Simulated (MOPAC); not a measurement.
# CH6FNSSi (SMILES NC(F)([SiH3])S) at PM3

What is the adiabatic ionisation energy of CH6FNSSi at PM3? 

The calculation is run with MOPAC 23.2.5.

10 further runs of the same task are left out: 1 that didn't finish, 9 set aside as unsound or not needed.

**1. The system as given**

CH6FNSSi: 11 atoms, total charge 0, spin state singlet. SMILES: `NC(F)([SiH3])S`. All atoms were displaced at random from a relaxed shape. The run starts from this shape.

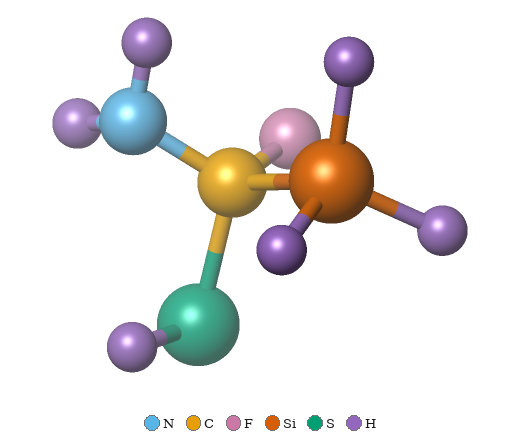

The structure, seen from a chosen angle (nitrogen blue, carbon amber, fluorine pink, silicon orange, sulfur teal, hydrogen purple).

**2. A geometry optimisation at PM3**

File run.mop:

```
MULLIK GNORM=0.02 DISP GRADIENTS SINGLET CYCLES=300 PM3 AUX(PRECISION=6) T=10M THREADS=1
CH6FNSSi

N     -0.247237 +1     0.942411 +1     1.106204 +1
C      0.053064 +1     0.526416 +1    -0.208670 +1
F      1.067139 +1     1.317488 +1    -0.765174 +1
Si     0.623316 +1    -1.268062 +1    -0.277879 +1
S     -1.365273 +1     0.822055 +1    -1.298973 +1
H      0.492749 +1     0.799190 +1     1.748507 +1
H     -0.587136 +1     1.893889 +1     1.160820 +1
H      1.146241 +1    -1.553493 +1    -1.666745 +1
H     -0.543139 +1    -2.142205 +1     0.015671 +1
H      1.715849 +1    -1.502381 +1     0.736013 +1
H     -2.255609 +1     0.156270 +1    -0.527356 +1
```

On the command line:

```sh
$ mopac run.mop
```

run.out (excerpt; [...] marks lines left out):

```text
MOPAC v23.2.5
PM3 CALCULATION RESULTS
[...]
 *  GNORM      - EXIT WHEN GRADIENT NORM DROPS BELOW 0.020
[...]
           Empirical Formula: C H6 N F Si S  =    11 atoms
      MOLECULAR POINT GROUP   :   C1
[...]
 CYCLE:     1 TIME:   0.008 TIME LEFT: 10.00M  GRAD.:   109.477 HEAT: -22.29690
[...]
 CYCLE:   194 TIME:   0.008 TIME LEFT:  9.99M  GRAD.:     0.025 HEAT: -32.60054
[...]
     SCF FIELD WAS ACHIEVED
[...]
                              SUM =        -32.60054 KCAL/MOL = FINAL HEAT OF FORMATION
          TOTAL ENERGY            =      -1071.72197 EV
          ELECTRONIC ENERGY       =      -3357.91315 EV
          CORE-CORE REPULSION     =       2286.19118 EV
          COSMO AREA              =        137.57 SQUARE ANGSTROMS
          COSMO VOLUME            =        134.32 CUBIC ANGSTROMS
          GRADIENT NORM           =          0.02524          =       0.00761 PER ATOM
          IONIZATION POTENTIAL    =          9.447209 EV
          HOMO LUMO ENERGIES (EV) =         -9.447 -0.504
          NO. OF FILLED LEVELS    =         16
          MOLECULAR WEIGHT        =        111.2090         POINT GROUP:  C1
[...]
                             CARTESIAN COORDINATES
   1    N       -0.395289654     0.886611714     1.189478467
   2    C        0.078199742     0.586142743    -0.171433747
   3    F        1.053825567     1.497321727    -0.473527384
   4   Si        0.605326911    -1.264685275    -0.335907238
   5    S       -1.280768360     0.474696203    -1.411943657
   6    H        0.242935370     0.522776268     1.864609217
   7    H       -0.533354202     1.865706724     1.334830835
   8    H       -0.161074576    -1.911840102    -1.451171310
   9    H        0.339303420    -1.985518962     0.944073179
  10    H        2.065169633    -1.327563687    -0.637542210
  11    H       -1.842713049     1.650024701    -1.349617405
           Empirical Formula: C H6 N F Si S  =    11 atoms
[...]
              NET ATOMIC CHARGES AND DIPOLE CONTRIBUTIONS
  ATOM NO.   TYPE          CHARGE      No. of ELECS.   s-Pop       p-Pop
    1          N          -0.032733        5.0327     1.43820     3.59453
    2          C          -0.135539        4.1355     1.24560     2.88994
    3          F          -0.145944        7.1459     1.78676     5.35918
    4         Si           0.509076        3.4909     0.94864     2.54229
    5          S          -0.005295        6.0053     1.90000     4.10529
    6          H           0.047260        0.9527     0.95274
    7          H           0.037179        0.9628     0.96282
    8          H          -0.055554        1.0556     1.05555
    9          H          -0.094462        1.0945     1.09446
   10          H          -0.102266        1.1023     1.10227
   11          H          -0.021720        1.0217     1.02172
 DIPOLE           X         Y         Z       TOTAL
 POINT-CHG.    -0.188    -2.332     0.546     2.403
 HYBRID         0.976     2.428     0.821     2.743
 SUM            0.788     0.096     1.366     1.580
[...]
 * JOB ENDED NORMALLY *
[...]
```

It took 0.73 s on 1 thread of AMD EPYC 7R43 (Zen 3), shared host.

The path in brief:

```
step  energy from the first frame kept (eV)  largest force (eV/Å)
   0                                 0.0000                3.2693
   8                                -0.2729                0.2508
  16                                -0.2992                0.0849
  24                                -0.3173                0.1447
  32                                -0.3730                0.2106
  40                                -0.4186                0.1047
  48                                -0.4285                0.0541
  56                                -0.4312                0.0569
  64                                -0.4345                0.0831
  72                                -0.4348                0.0043
  80                                -0.4349                0.0035
  88                                -0.4388                0.1812
  96                                -0.4434                0.0275
 104                                -0.4448                0.0259
 112                                -0.4461                0.0505
 120                                -0.4465                0.0092
 128                                -0.4465                0.0024
 136                                -0.4466                0.0330
 144                                -0.4467                0.0082
 152                                -0.4468                0.0029
 160                                -0.4468                0.0008
 168                                -0.4468                0.0006
 176                                -0.4468                0.0006
 184                                -0.4468                0.0006
 192                                -0.4468                0.0006
 193                                -0.4468                0.0006
```

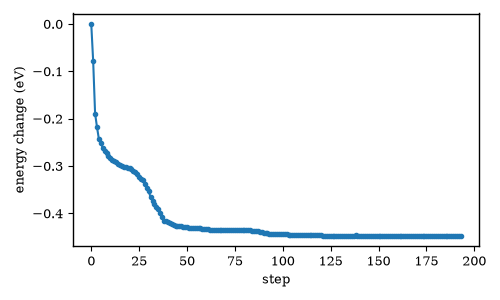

Energy along the run.

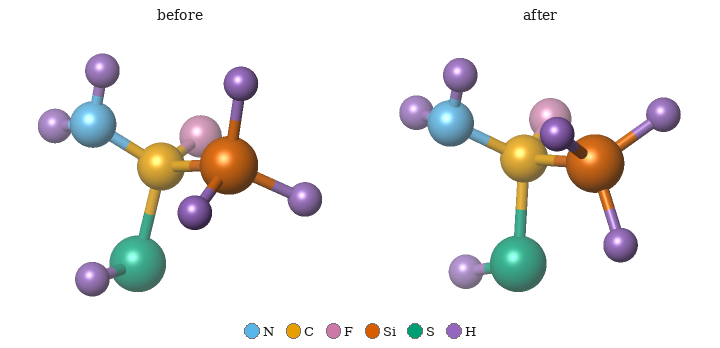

Before and after, at one scale.

After the run. Bond lengths: N1–C2 1.472 Å, C2–F3 1.369 Å, C2–Si4 1.931 Å, C2–S5 1.843 Å, N1–H6 0.998 Å, N1–H7 0.999 Å, Si4–H8 1.500 Å, Si4–H9 1.493 Å, Si4–H10 1.492 Å, S5–H11 1.304 Å. Some angles: N1–C2–F3 107.3°, N1–C2–Si4 111.2°, N1–C2–S5 113.4°, F3–C2–Si4 115.1°, F3–C2–S5 114.7°, Si4–C2–S5 94.9°, C2–N1–H6 110.2°, C2–N1–H7 112.3°, C2–Si4–H8 109.7°, C2–Si4–H9 109.9°.

[end of part 1 of 2]
